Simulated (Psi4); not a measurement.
**AsH2 (SMILES [AsH2]): UB3LYP/6-31G(d) (Cartesian functions)**

What is the vertical ionisation energy of AsH2 at UB3LYP/6-31G* (Cartesian functions)? 

The results are computed with Psi4 1.11.

4 further runs of the same task are left out: 3 that didn't finish, 1 set aside as unsound or not needed.

**1. The structure to begin with**

AsH2: 3 atoms, total charge 0, spin state doublet. As SMILES, `[AsH2]`. Geometry: relaxed at PBE0-D4/def2-TZVP.

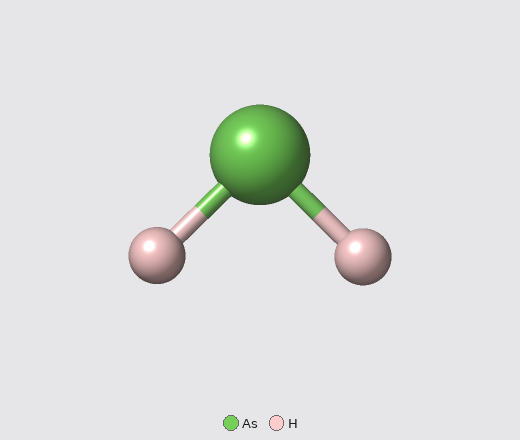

Viewed from a chosen angle; arsenic green, hydrogen pink.

**2. A single-point energy at UB3LYP/6-31G(d) (Cartesian functions)**

input.dat reads:

```
memory 2200 MB

molecule {
  0 2
  As
  H 1 R2
  H 1 R3 2 A3

  R2 = 1.526345
  R3 = 1.526354
  A3 = 90.69861
  symmetry c1
}

set {
  basis 6-31G*
  reference uks
  puream false
  e_convergence 1e-09
  d_convergence 1e-08
  scf_type pk
  dft_radial_points 99
  dft_spherical_points 590
  maxiter 100
}

energy('b3lyp')
```

Started as:

```console
$ psi4 -i input.dat -o output.dat -n 1
```

output.dat:

```text
[...]
  Running in c1 symmetry.
[...]
  Nuclear repulsion =   23.125516259395312
[...]
  Multiplicity = 2
[...]
  Nalpha       = 18
  Nbeta        = 17
[...]
    Number of basis functions: 39
[...]
   @UKS iter   1: -2235.58081311892511   -2.08930e+00   7.13862e-02 DIIS/ADIIS
[...]
   @UKS iter  11: -2236.79458673295949   -2.72848e-12   1.42005e-09 DIIS
[...]
   @S^2 Observed:                7.527430546E-01
[...]
    Orbital Energies [Eh]
    ---------------------
    Alpha Occupied:
       1A   -425.873794     2A    -53.868183     3A    -48.161362
       4A    -48.159559     5A    -48.158628     6A     -7.014108
       7A     -5.073555     8A     -5.070237     9A     -5.066936
      10A     -1.641551    11A     -1.640736    12A     -1.638074
      13A     -1.637810    14A     -1.635538    15A     -0.631863
      16A     -0.370387    17A     -0.307188    18A     -0.237123
    Alpha Virtual:
      19A      0.020440    20A      0.060147    21A      0.142295
      22A      0.220370    23A      0.232327    24A      0.234246
      25A      0.472088    26A      0.477111    27A      0.479123
[...]
  @UKS Final Energy: -2236.79458673295949
   => Energetics <=
    Nuclear Repulsion Energy =             23.1255162593953116
    One-Electron Energy =               -3160.4808047939736753
    Two-Electron Energy =                 967.9180197651417075
    DFT Exchange-Correlation Energy =     -67.3573179635225898
    Empirical Dispersion Energy =           0.0000000000000000
    VV10 Nonlocal Energy =                  0.0000000000000000
    Total Energy =                      -2236.7945867329594876
[...]
 Multipole Moments:
 ------------------------------------------------------------------------------------
     Multipole            Electronic (a.u.)      Nuclear  (a.u.)        Total (a.u.)
 ------------------------------------------------------------------------------------
 L = 1.  Multiply by 2.5417464519 to convert [e a0] to [Debye]
 Dipole X            :          1.4147055           -1.5618510           -0.1471455
 Dipole Y            :          1.3975443           -1.5429132           -0.1453690
 Dipole Z            :         -0.0000000            0.0000000           -0.0000000
 Magnitude           :                                                    0.2068428
[...]
```

Wall time 15 s (1 thread of Intel Xeon at 2.50GHz (Skylake/Cascade Lake), shared host); peak memory 0.38 GiB.

**3. The singlet cation: energy and gradient at B3LYP/6-31G(d) (Cartesian functions)**

calc.in reads:

```
memory 2.2 GB

molecule m {
  1 1
  As    -0.573310     0.327430    -0.274790
  H      0.680410     0.795730     0.459110
  H     -0.107090    -1.123160    -0.184320
  units angstrom
  symmetry c1
  no_reorient
  no_com
}

set basis 6-31G*
set reference rks
set puream false
set e_convergence 1e-09
set d_convergence 1e-08
set scf_type pk
set dft_radial_points 99
set dft_spherical_points 590

energy_value = gradient('b3lyp')
```

Started as:

```console
$ psi4 calc.in calc.out -n 1
```

calc.out:

```text
[...]
  Running in c1 symmetry.
[...]
  Nuclear repulsion =   23.125517239658080
[...]
  Multiplicity = 1
[...]
  Nalpha       = 17
  Nbeta        = 17
[...]
    Number of basis functions: 39
[...]
   @RKS iter   1: -2235.43392617849804   -1.94241e+00   6.93330e-02 DIIS/ADIIS
[...]
   @RKS iter   9: -2236.44721646551216   -2.27374e-12   6.90456e-10 DIIS
[...]
    Orbital Energies [Eh]
    ---------------------
    Doubly Occupied:
       1A   -426.226553     2A    -54.219029     3A    -48.514369
       4A    -48.509098     5A    -48.508110     6A     -7.363435
       7A     -5.431241     8A     -5.414528     9A     -5.411123
      10A     -1.997014    11A     -1.992811    12A     -1.990067
      13A     -1.978492    14A     -1.976516    15A     -0.930551
      16A     -0.655956    17A     -0.593942
[...]
  @RKS Final Energy: -2236.44721646551216
   => Energetics <=
    Nuclear Repulsion Energy =             23.1255172396580804
    One-Electron Energy =               -3148.5805438775428229
    Two-Electron Energy =                 956.1357164106394748
    DFT Exchange-Correlation Energy =     -67.1279062382670304
    Empirical Dispersion Energy =           0.0000000000000000
    VV10 Nonlocal Energy =                  0.0000000000000000
    Total Energy =                      -2236.4472164655121560
[...]
 Multipole Moments:
 ------------------------------------------------------------------------------------
     Multipole            Electronic (a.u.)      Nuclear  (a.u.)        Total (a.u.)
 ------------------------------------------------------------------------------------
 L = 1.  Multiply by 2.5417464519 to convert [e a0] to [Debye]
 Dipole X            :         33.9867695          -34.6687454           -0.6819759
 Dipole Y            :        -19.4106011           19.8000968            0.3894958
 Dipole Z            :         16.2900161          -16.6168909           -0.3268748
 Magnitude           :                                                    0.8506734
[...]
  -Total Gradient:
     Atom            X                  Y                   Z
    ------   -----------------  -----------------  -----------------
       1        0.005914272061    -0.003374940032     0.002835035745
       2       -0.004293836053    -0.001566929273    -0.002509368692
       3       -0.001620202506     0.004941736092    -0.000325555187
[...]
```

Run time: 12 s. Hardware: 1 thread of Intel Xeon at 2.50GHz (Skylake/Cascade Lake), shared host; peak memory 0.38 GiB.

**4. Summary of results**

Level: UB3LYP/6-31G* (Cartesian functions).

| quantity | value |
| --- | --- |
| doublet AsH2: total energy | -2236.79459 Eh |
| doublet AsH2: dipole moment | 0.53 D |
| doublet AsH2: HOMO energy (highest over α and β) | -6.45 eV |
| doublet AsH2: LUMO energy (lowest over α and β) | -3.40 eV |
| doublet AsH2: ⟨S²⟩ | 0.753 |
| singlet cation: total energy | -2236.44722 Eh |
| singlet cation: HOMO energy | -16.16 eV |
| singlet cation: LUMO energy | -12.43 eV |
| singlet cation: HOMO–LUMO gap | 3.73 eV |
| singlet cation: largest force on an atom | 0.379 eV/Å |
| vertical ionisation energy (to the singlet cation) | 9.452 eV |

What this shows: Removing an electron at fixed nuclei costs 9.45 eV (218 kcal/mol). Only the singlet of the ionised species was computed; a triplet could lie lower.
